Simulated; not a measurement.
**Si_i (4-fold void) (+4) in a 96-atom cell of SiO2 (P4_2/mnm)**

How does the lattice of SiO2 (P4_2/mnm) respond to Si_i (4-fold void) at charge +4, and which states lie at the filling edge? The model is a cell of 96 host atoms with 1 Si put in.

Program: an electronic-structure code. Level of theory: plane-wave PAW DFT, r2SCAN; relaxation and single points of a defect supercell at fixed charge in a uniform background. Results are calculated unless marked as measured.

## Step 1: Set-up

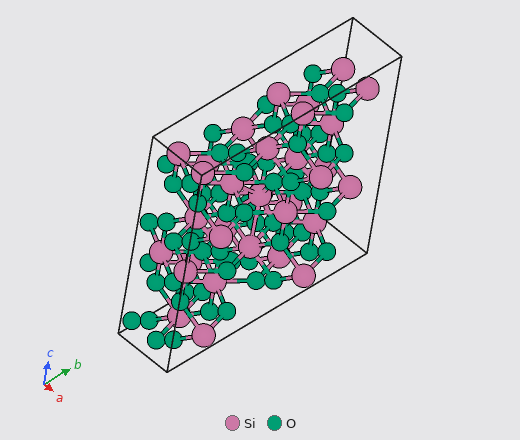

The starting structure, seen slightly off an axis (silicon pink, oxygen teal). Bonds to atoms that aren't drawn are left out.

The cell holds 97 atoms: 33 Si and 64 O. Its edges and angles: a = 9.926 Å, b = 9.926 Å, c = 11.836 Å, α = 53.4°, β = 53.4°, γ = 73.2°. It derives from SiO2 (space group P4_2/mnm). Nearest the centre at fractional (0.688, 0.438, 0.562): Si97 at 0.00 Å, O68 at 1.66 Å, O89 at 1.66 Å, O83 at 1.66 Å, O70 at 1.66 Å, Si62 at 2.20 Å, Si85 at 2.20 Å, Si52 at 2.20 Å. The cell carries charge +4.

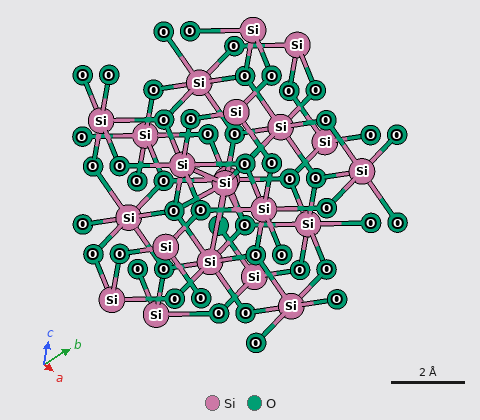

The atoms within 5 Å of the centre.

The host's dielectric constants go in as inputs: (3.41, 3.41, 3.58) for the electrons alone, (11.60, 11.60, 9.01) with the ions, computed on the host (DFPT, PBEsol, on the r2SCAN cell), and a cell off the functional's own equilibrium shifts the ionic part.

The cell's shortest repeat is 9.9 Å.

## Step 2: Relaxation, r2SCAN

Each atom starts 0.05 Å or so off its site in a random direction: a symmetric start keeps its symmetry, and would miss off-centre moves and Jahn–Teller distortions. Forces are taken at one point at (¼, ¼, ¼). The cell holds 4 electrons fewer than the neutral one, with a uniform background that keeps it neutral on the whole.

Input file qp4.relax/input.yaml:

```yaml
crystal:
  lattice:
    - [0.0, 4.18479536, 2.66840475]
    - [4.18479536, 0.0, 2.66840475]
    - [4.18479536, 4.18479536, 0.0]
  atoms:
    - { symbol: Si, position: [0.0, 0.0, 0.0] }
    - { symbol: Si, position: [0.5, 0.5, 0.5] }
    - { symbol: Si, position: [0.25, 0.25, 0.25] }
    - { symbol: Si, position: [0.75, 0.75, 0.75] }
    - { symbol: O, position: [0.0, 0.0, 0.30610335] }
    - { symbol: O, position: [0.5, 0.5, 0.80610335] }
    - { symbol: O, position: [0.0, 0.0, 0.69389665] }
    - { symbol: O, position: [0.5, 0.5, 0.19389665] }
    - { symbol: O, position: [0.05610335, 0.44389665, 0.75] }
    - { symbol: O, position: [0.55610335, 0.94389665, 0.25] }
    - { symbol: O, position: [0.44389665, 0.05610335, 0.75] }
    - { symbol: O, position: [0.94389665, 0.55610335, 0.25] }
  supercell: [2, 2, 2]
  defects:
    - { interstitial: { symbol: Si, position: [0.6875, 0.4375, 0.5625] } }
total_charge: 4
basis:
  ecutwfc: 500
  xc_grid: 2
hamiltonian:
  xc: r2scan
  pseudopotentials: { kind: paw, paw: { folder: soft_1 } }
kpoints:
  mp_grid: { grid: [1, 1, 1], shift: [0.25, 0.25, 0.25] }
scf:
  occupations: { method: fixed }
  max_iter: 80
output:
  forces: true
  charged_corrections: { epsilon: [3.41, 3.41, 3.58], static_epsilon: [11.6, 11.6, 9.01] }
relax:
  f_tol: 0.02
  max_steps: 80
  random_displacement: { amplitude: 0.05, seed: 4224 }
checkpoint:
  write: "../qp4.relax.run"
  compress: false
  write_wavefunctions: true
  write_every: 100000
```

On the command line:

```sh
> dft run input.yaml --threads 8 --pin off --max-ram 22609MiB --backend cpu --events-out ev --progress --plain --runs-dir out
```

Numbers of over 12 decimals in the logs are rounded to 6 here.

The log of the run:

```text
[... repeated set-up lines and file paths are left out, and long positions are rounded to six places ...]
Engine: dft, aarch64-unknown-linux-gnu
Pseudopotentials: kind: paw
Pseudopotential: Si, paw, valence charge 4, recommended cutoff 500 eV (meta_gga), soft_1/Si.paw
Pseudopotential: O, paw, valence charge 6, recommended cutoff 500 eV (meta_gga), soft_1/O.paw
Functional definition: r2SCAN
  parameter k0 = 0.174
  parameter k1 = 0.065
  parameter a1 = 4.9479
  exchange = r2scan_x(k0 = k0, k1 = k1, a1 = a1)
  correlation = r2scan_c
Crystal: 97 atoms, lattice volume = 747.688 Å³
Basis set: ecut = 500 eV, 18959 PW (Γ), exchange–correlation on 150×150×180 points (8 copies of the dense FFT grid, shifted against one another)
Bands: 353, of which v1, the nominal top of the filled ones, is band 256 counted from 1 (255 counted from 0)
Symmetry: 1 space group operations
k-points: 1
Non-local potential: Si, projectors of the file, l = 0: 2, l = 1: 2, l = 2: 1
Non-local potential: O, projectors of the file, l = 0: 2, l = 1: 2, l = 2: 1
PAW form: soft (Blöchl's): semilocal exchange-correlation on the pseudo side does not see the compensation charge
PAW frozen core: Si, regenerated for the run's functional (the file was generated under x = pbe(κ = 0.804, μ = 0.219515), c = pbe(β = 0.066725))
PAW frozen core: O, regenerated for the run's functional (the file was generated under x = pbe(κ = 0.804, μ = 0.219515), c = pbe(β = 0.066725))
PAW one-centre angular grid: Si, 302 points (default); XC on 160 Gauss nodes
PAW one-centre angular grid: O, 302 points (default); XC on 160 Gauss nodes
Initial density: superposition of atomic densities (chi_scale 0.1, normalization cell, long waves kept (reshape's long-wave potential 0.29 eV rms))
Initial wavefunctions: pseudopotential atomic-orbital guess
Functional: x = r2scan, c = r2scan; τ floored in thin density (d = 2e-4 eV/Å³)
SCF iter   1: F=—  HF=-57646.360530 eV  |F-HF|=—  |Δ(HF+E_count)|=         —  Δρ=1.62e-1  dr2=1.70e2  dr2_τ=1.90e1  ethr=3.10e-3  ⟨swp⟩=6.0  Hψ=1337  notcnv=0  defer=94
preconditioner: auto → Resta (q_TF=auto, 2.561 Å⁻¹)  ε∞=3.2  [insulator: Δε(μ)=5.319 eV  Ē_g=20.915 eV  n_scr=200 (ndim 8)  ℏωp=30.7 eV  f_vac=0.000  ε∞_Penn≈3.2]
SCF iter   2: F=—  HF=-57612.218987 eV  |F-HF|=—  |Δ(HF+E_count)|=    3.41e1  Δρ=5.40e-2  dr2=1.26e1  dr2_τ=2.94e0  ethr=3.10e-3  ⟨swp⟩=3.0  Hψ=685  notcnv=0  defer=95
SCF iter   3: F=—  HF=-57615.814685 eV  |F-HF|=—  |Δ(HF+E_count)|=    3.60e0  Δρ=2.63e-2  dr2=2.40e0  dr2_τ=1.97e-1  ethr=2.47e-3  ⟨swp⟩=3.0  Hψ=620  notcnv=0  defer=95
SCF iter   4: F=—  HF=-57616.259662 eV  |F-HF|=—  |Δ(HF+E_count)|=   4.45e-1  Δρ=3.51e-3  dr2=5.96e-2  dr2_τ=1.00e-2  ethr=4.68e-4  ⟨swp⟩=3.0  Hψ=455  notcnv=0  defer=95
SCF iter   5: F=—  HF=-57616.251536 eV  |F-HF|=—  |Δ(HF+E_count)|=   8.13e-3  Δρ=1.09e-3  dr2=5.42e-3  dr2_τ=9.98e-4  ethr=1.16e-5  ⟨swp⟩=4.0  Hψ=521  notcnv=0  defer=95
SCF iter   6: F=—  HF=-57616.251960 eV  |F-HF|=—  |Δ(HF+E_count)|=   4.24e-4  Δρ=2.35e-4  dr2=2.88e-4  dr2_τ=3.80e-5  ethr=1.06e-6  ⟨swp⟩=2.0  Hψ=611  notcnv=0  defer=95
SCF iter   7: F=—  HF=-57616.252075 eV  |F-HF|=—  |Δ(HF+E_count)|=   1.15e-4  Δρ=7.98e-5  dr2=2.96e-5  dr2_τ=4.51e-6  ethr=5.62e-8  ⟨swp⟩=2.0  Hψ=516  notcnv=0  defer=95
SCF iter   8: F=-57616.252072 eV  HF=-57616.252072 eV  |F-HF|=3.31e-7  |Δ(HF+E_count)|=   2.91e-6  Δρ=1.91e-5  dr2=1.57e-6  dr2_τ=2.61e-7  ethr=1.95e-9  ⟨swp⟩=4.0  Hψ=1119  notcnv=0
SCF 1 converged in 8 iterations: F = -57616.252072 eV  dr2 = 1.57e-6
  greatest PAW one-centre occupation: 0.887 electrons in one spin orbital (limit 2), on the O atom at site 69 (counted from 0), in its partial waves of l = 0
relax step   1: F+E_penalty+E_count = -57616.25207214 eV  Δ(F+E_penalty+E_count) = +0.000e0 eV  max|allowed force component| = 1.663e1 eV/Å  Δτ_max = 0.0000 Å  (8 SCF iters, dr2 threshold 1.00e-5 eV, accepted)
[... the SCF cycles and remarks between the steps are left out from here to the last step ...]
relax step   2: F+E_penalty+E_count = -57626.57646710 eV  Δ(F+E_penalty+E_count) = -1.032e1 eV  max|allowed force component| = 9.353e0 eV/Å  Δτ_max = 0.1350 Å  (6 SCF iters, dr2 threshold 1.00e-4 eV, accepted)
relax step   3: F+E_penalty+E_count = -57632.29950361 eV  Δ(F+E_penalty+E_count) = -5.723e0 eV  max|allowed force component| = 2.230e0 eV/Å  Δτ_max = 0.2000 Å  (6 SCF iters, dr2 threshold 1.00e-4 eV, accepted)
relax step   4: F+E_penalty+E_count = -57632.74995120 eV  Δ(F+E_penalty+E_count) = -4.504e-1 eV  max|allowed force component| = 1.125e0 eV/Å  Δτ_max = 0.2000 Å  (6 SCF iters, dr2 threshold 1.00e-4 eV, accepted)
relax step   5: F+E_penalty+E_count = -57633.25962007 eV  Δ(F+E_penalty+E_count) = -5.097e-1 eV  max|allowed force component| = 1.641e0 eV/Å  Δτ_max = 0.2000 Å  (6 SCF iters, dr2 threshold 7.91e-5 eV, accepted)
relax step   6: F+E_penalty+E_count = -57633.58252643 eV  Δ(F+E_penalty+E_count) = -3.229e-1 eV  max|allowed force component| = 3.510e-1 eV/Å  Δτ_max = 0.2000 Å  (6 SCF iters, dr2 threshold 1.00e-4 eV, accepted)
relax step   7: F+E_penalty+E_count = -57633.59552390 eV  Δ(F+E_penalty+E_count) = -1.300e-2 eV  max|allowed force component| = 1.153e-2 eV/Å  Δτ_max = 0.0353 Å  (5 SCF iters, dr2 threshold 7.70e-6 eV, accepted)
iter 1 solved again at ethr=2.12e-10 eV; its pass at ethr=3.10e-3 eV (dr2=1.09e-6 eV) is discarded
SCF iter   1: F=—  HF=-57633.595524 eV  |F-HF|=—  |Δ(HF+E_count)|=         —  Δρ=1.43e-5  dr2=1.09e-6  dr2_τ=2.03e-7  ethr=2.12e-10  ⟨swp⟩=1.0  Hψ=793  notcnv=0  defer=94
SCF iter   2: F=—  HF=-57633.595524 eV  |F-HF|=—  |Δ(HF+E_count)|=   1.44e-7  Δρ=4.35e-6  dr2=1.24e-7  dr2_τ=1.68e-8  ethr=2.12e-10  ⟨swp⟩=2.0  Hψ=504  notcnv=0  defer=94
SCF iter   3: F=-57633.595524 eV  HF=-57633.595524 eV  |F-HF|=5.38e-10  |Δ(HF+E_count)|=   1.12e-8  Δρ=1.93e-6  dr2=2.68e-8  dr2_τ=1.55e-9  ethr=1.95e-11  ⟨swp⟩=4.0  Hψ=883  notcnv=0
SCF 8 converged in 3 iterations: F = -57633.595524 eV  dr2 = 2.68e-8
relax step   8: F+E_penalty+E_count = -57633.59552434 eV  Δ(F+E_penalty+E_count) = -4.451e-7 eV  max|allowed force component| = 1.171e-2 eV/Å  Δτ_max = 0.0000 Å  (3 SCF iters, accepted)
NSCF: frozen V_eff on 1 k-points
the band table was solved once a step of the walk had ended and its energy, with any forces and stress, was formed, with the checks that follow a solve (1804 applications of the Hamiltonian). They found nothing against the state; [...]
iter 1 solved again at ethr=5.24e-12 eV; its pass at ethr=3.10e-3 eV (dr2=2.68e-8 eV) is discarded
SCF iter   1: F=—  HF=-57633.595524 eV  |F-HF|=—  |Δ(HF+E_count)|=         —  Δρ=1.93e-6  dr2=2.68e-8  dr2_τ=1.54e-9  ethr=5.24e-12  ⟨swp⟩=1.0  Hψ=979  notcnv=0
SCF iter   2: F=-57633.595524 eV  HF=-57633.595524 eV  |F-HF|=8.15e-10  |Δ(HF+E_count)|=   1.48e-9  Δρ=1.15e-6  dr2=9.78e-9  dr2_τ=3.98e-10  ethr=5.23e-12  ⟨swp⟩=3.0  Hψ=764  notcnv=0
SCF 9 converged in 2 iterations: F = -57633.595524 eV  dr2 = 9.78e-9
NSCF: frozen V_eff on 1 k-points
the band table was solved once a step of the walk had ended and its energy, with any forces and stress, was formed, with the checks that follow a solve (1136 applications of the Hamiltonian). They found nothing against the state; [...]
SCF converged after 2 iterations
Free energy (F): -57633.595524 eV
Harris-Foulkes:  -57633.595524 eV  (|F-HF|=8.15e-10)
Internal energy: -57633.595524 eV  (E = F + TS)
E sigma→0 (E₀):  -57633.595524 eV
Fermi energy:    10.220657 eV
--- Per-component energies (eV) ---
  E_band       = 727.215943
  E_kinetic    = 12698.808494
  E_local      = -19359.456870  (includes V_loc(G=0)·N_el)
  E_nonlocal   = 3937.390347
  E_hartree    = 7167.875345
  E_xc         = -6373.309336
  E_vxc        = -8362.043749  (∫ρ·V_xc dr)
  E_paw        = -27713.775037  (= ΣΔE_a)
  E_vpaw       = -3019.796537  (= ΣTr[D̂ρ^β])
  E_aug_tail   = 0.019546  (compensation charges beyond the density's cutoff)
  E_vtau       = 496.544319  (kinetic-family band-sum trace: ∫τ·v_τ [+ j·A + Jᵃ·Aᵃ] dr)
  E_ewald      = -27986.581488
  E_core_change = -4.566524  (= ΣΔE_core)
  E_smearing   = -0.000000  (= −TS)
  E_closure    = -0.000000  (closes the sum)
  E_deformation_potential = 78.165491  (in the stress; not in F)
  Σ components = -57633.595524   (vs F -57633.595524, Δ=0.00e0)
--- Forces (eV/Å), atoms counted from 1 ---
  atom   1  Si     0.00006452    -0.00046766     0.00556523
  atom   2  Si    -0.00409529     0.00148683    -0.00391585
  [... 49 atoms left out ...]
  atom  52  Si    -0.00342265     0.00061743    -0.00031517
  [... 9 atoms left out ...]
  atom  62  Si     0.00200673     0.00427572    -0.00636173
  [... 5 atoms left out ...]
  atom  68  O      0.00932221    -0.00927015     0.00381982
  atom  69  O      0.00055260     0.00430650     0.00769889
  atom  70  O      0.00216419    -0.00692832    -0.00591099
  [... 12 atoms left out ...]
  atom  83  O     -0.00123239     0.00717661    -0.00538224
  [... 1 atom left out ...]
  atom  85  Si    -0.00148631    -0.00250329    -0.00569871
  [... 1 atom left out ...]
  atom  87  Si     0.00163204    -0.00087901    -0.00156565
  [... 1 atom left out ...]
  atom  89  O     -0.01063836     0.01079433     0.00406823
  [... 7 atoms left out ...]
  atom  97  Si     0.00119626    -0.00294946    -0.01172910
  max |Σ_I F_I| component: 1.76e-3 eV/Å
--- Charged-cell corrections in eV (Makov–Payne, q = +4.000 e, ε = [11.600, 11.600, 9.010]) ---
  F (periodic)     = -57633.595524  (uncorrected; the corrections below are reported, never added to it)
  E_corr1          = +3.438094  (monopole, q²α_M/2ε̄L, of the cell on which ε is isotropic)
  F Makov-Payne    = -57630.157430  (F + E_corr1; no measured alignment; for a localised charge, not one spread in a band: unchecked)
  no potential alignment in this run, which stands beside a crystal: run the host's input off dft write-host-input, and read the two finished runs by dft place-levels (neither reads a slab, a wire or a sheet, whose cell leaves a vacuum)
--- Band table (eV) ---
  k-point 0: bands = ["-13.9039", "-12.8614", "-12.7987", "-12.4681", [... 345 left out ...] "24.1707", "24.1886", "24.2132", "24.2526"]
--- Relaxed structure (8 steps of the walk, 8 accepted, 0 SCFs on fresh bases) ---
  F+E_penalty+E_count = -57633.59552434 eV   max|allowed force component| = 1.171e-2 eV/Å
  atoms:
    - { symbol: Si, position: [0.000289, -0.000800, 0.001992] }
    - { symbol: Si, position: [0.254958, 0.248470, 0.250281] }
    [... 49 atoms left out ...]
    - { symbol: Si, position: [0.896492, 0.361624, 0.360493] }
    [... 9 atoms left out ...]
    - { symbol: Si, position: [0.769209, 0.230397, 0.773706] }
    [... 5 atoms left out ...]
    - { symbol: O, position: [0.760458, 0.239092, 0.590341] }
    - { symbol: O, position: [0.544822, 0.232653, 0.847113] }
    - { symbol: O, position: [0.766976, 0.454567, 0.625109] }
    [... 12 atoms left out ...]
    - { symbol: O, position: [0.705464, 0.516171, 0.402772] }
    [... 1 atom left out ...]
    - { symbol: Si, position: [0.481217, 0.518330, 0.476191] }
    [... 1 atom left out ...]
    - { symbol: Si, position: [0.612456, 0.645669, 0.630895] }
    [... 1 atom left out ...]
    - { symbol: O, position: [0.489954, 0.509653, 0.659577] }
    [... 7 atoms left out ...]
    - { symbol: Si, position: [0.625281, 0.374441, 0.624891] }
```

Run time: 1.7 min. Hardware: 8 threads of Arm Neoverse V2, shared host; peak memory 2.5 GiB; 13 min of CPU time.

Step by step:

| step | energy less that of the first step (eV) | largest force component (eV/Å) |
| --- | --- | --- |
| 1 | 0.0000 | 16.6340 |
| 2 | -10.3244 | 9.3531 |
| 3 | -16.0474 | 2.2305 |
| 4 | -16.4979 | 1.1247 |
| 5 | -17.0075 | 1.6414 |
| 6 | -17.3305 | 0.3510 |
| 7 | -17.3435 | 0.0115 |
| 8 | -17.3435 | 0.0117 |

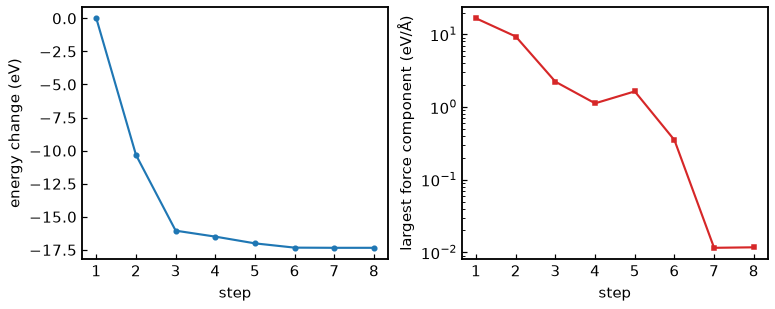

Energy and largest force along the relaxation.

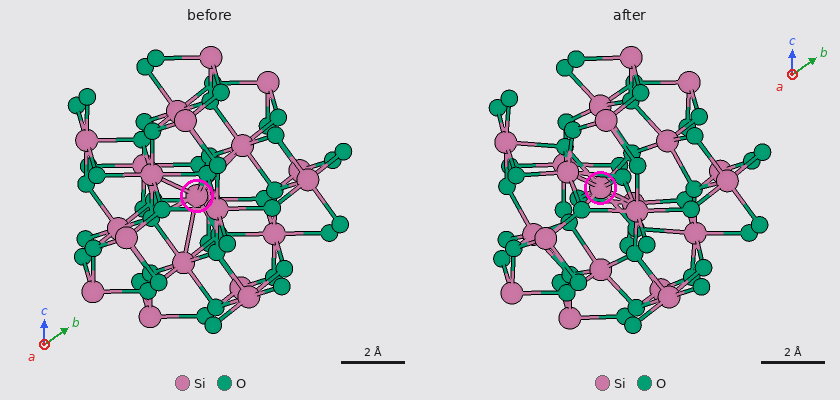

Before and after: the atoms that start within 5 Å of the centre. Si97, which moves most, is ringed if it is among them.

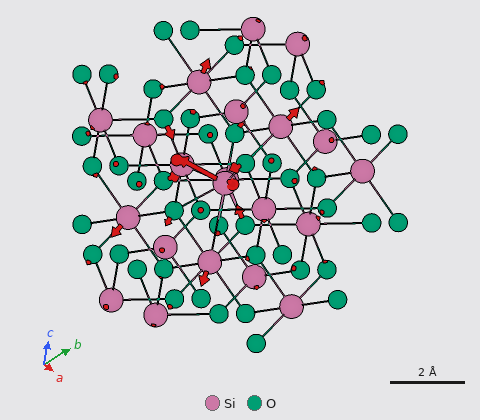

Displacements in the relaxation from the typed sites near the centre, exaggerated, the mean shift taken out; the longest in the cell stands for 0.66 Å.

The atoms that moved most (Å, from the sites as typed, ahead of the random displacement, the mean shift of all atoms taken out):

```
atom      dx      dy      dz  length
Si97   0.000   0.000  -0.659   0.659
Si85  -0.040  -0.358   0.007   0.360
Si62   0.040   0.358   0.007   0.360
Si87   0.228  -0.057   0.053   0.241
Si52  -0.228   0.057   0.053   0.241
Si63  -0.227   0.056  -0.039   0.237
Si16   0.227  -0.056  -0.039   0.237
 O24   0.138   0.094   0.157   0.229
```

The largest force component ends at 0.0117 eV/Å, within the tolerance of 0.02 eV/Å. The energy fell by 17.34 eV, counted from the randomly displaced start.

Neighbours of Si97 at the end:

| atom | distance (Å) |
| --- | --- |
| O68 | 1.653 |
| O89 | 1.653 |
| O70 | 1.807 |
| O24 | 1.807 |
| O83 | 1.807 |
| O69 | 1.808 |
| Si62 | 2.450 |
| Si85 | 2.451 |

Among the atoms that came to bonding distance: O24–Si97 1.81 Å (from 2.51); O69–Si97 1.81 Å (from 2.51).

(Part 1 of 2 ends here.)

[Logs are printed without paths, hosts, clocks, repeated set-up lines and the standing remarks that a program may print on its own settings, such as how far it seeks lower states.]

[Hosts, paths, dates, database ids (printed as entryN), source tags and the programs' standing remarks are cut or masked in the printed files.]

[A defect's name tells the site on which it was built; relaxed atoms can leave that site.]

[For some hosts the program warned that the k-mesh of the response run may be too coarse for force constants and the static dielectric constant; such warnings are not shown here.]
